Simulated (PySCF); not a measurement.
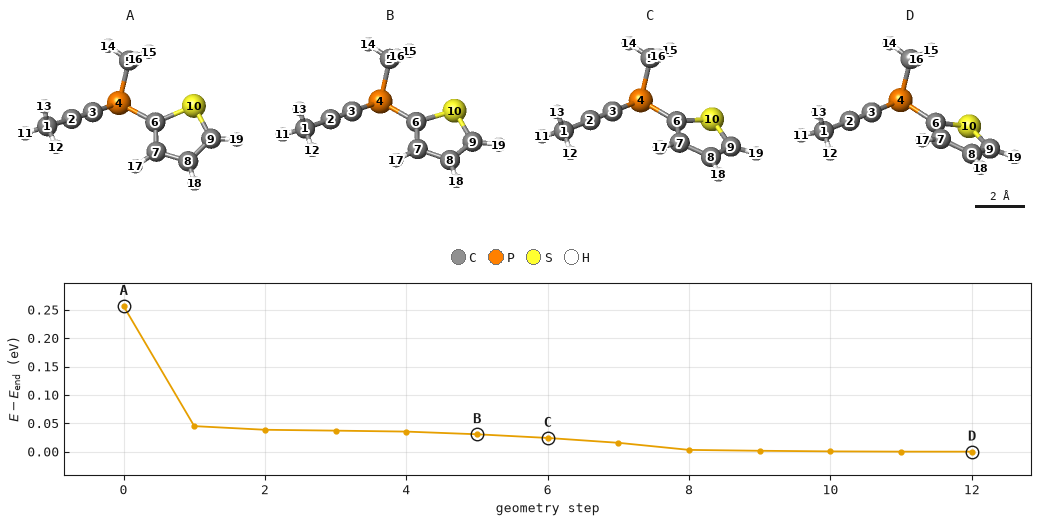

Frames of a relaxation of C8H9PS, marked on the history of the run. The picture is a ball-and-stick view, seen at a tilt.

The start comes from GFN2-xTB. Its atoms were then displaced at random by about 0.01 Å.

These are results of PBE0-D3(BJ)/def2-SVP geometry optimisation, gas phase (PySCF 2.14.0, density-fitted response routines), not measurements. 

What happens along the run?

Answer. The atom that moves furthest after the best rigid fit is H17 (1.53 Å). By element the largest moves are H 1.53 Å, S 1.25 Å, C 0.74 Å, P 0.14 Å. Some distances before and after: C3–P4 1.721 → 1.767 Å, C1–H11 1.060 → 1.102 Å, C9–H19 1.062 → 1.090 Å, C5–H14 1.074 → 1.100 Å. Among the angles between lasting bonds that change: H11–C1–H13 112.7° → 108.0°, P4–C6–C7 126.4° → 130.7°, C3–P4–C6 96.7° → 99.7°. Among other motions, torsion angles change about P4–C6 by about 50°. After 12 geometry steps the energy has fallen by 0.257 eV. From step 0 to 5: H17 moves most (0.49 Å), energy −0.226 eV. From step 5 to 6: H17 moves most (0.74 Å), energy −0.006 eV. From step 6 to 12: S10 moves most (0.36 Å), energy −0.024 eV.

The PBE0-D3(BJ)/def2-SVP geometry optimisation behind this (19 atoms in its input) took 2.2 min on one thread of AMD EPYC 9R45, with a peak memory of 0.89 GiB. The host was shared with other jobs.
